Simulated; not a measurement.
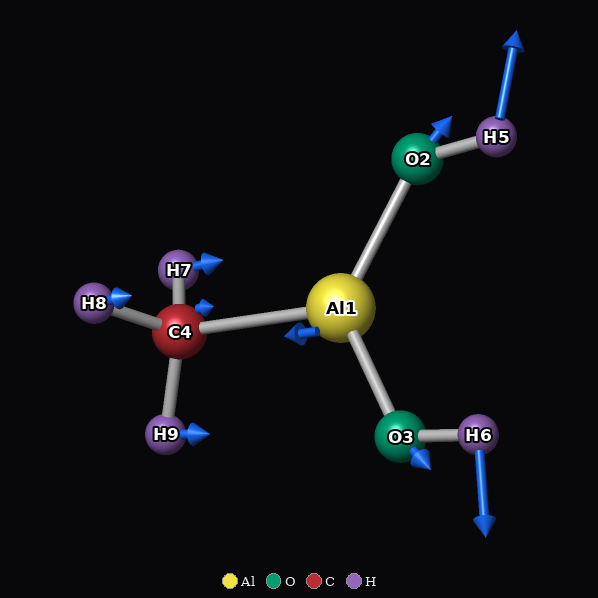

The arrows show one normal mode. Harmonic vibrations computed with RKS PBE0-D4/def2-TZVP at a stationary point of the same level.

At what wavenumber does it lie?

Answer. 849 cm⁻¹; it is mode 12 of 21 counted from the lowest.

Run time: the PBE0-D4/def2-TZVP vibrational analysis behind this (9 atoms in its input) took 31 s on 8 threads of Intel Xeon at 2.6 GHz. The host was shared, so the time is rough. The program was a development build.
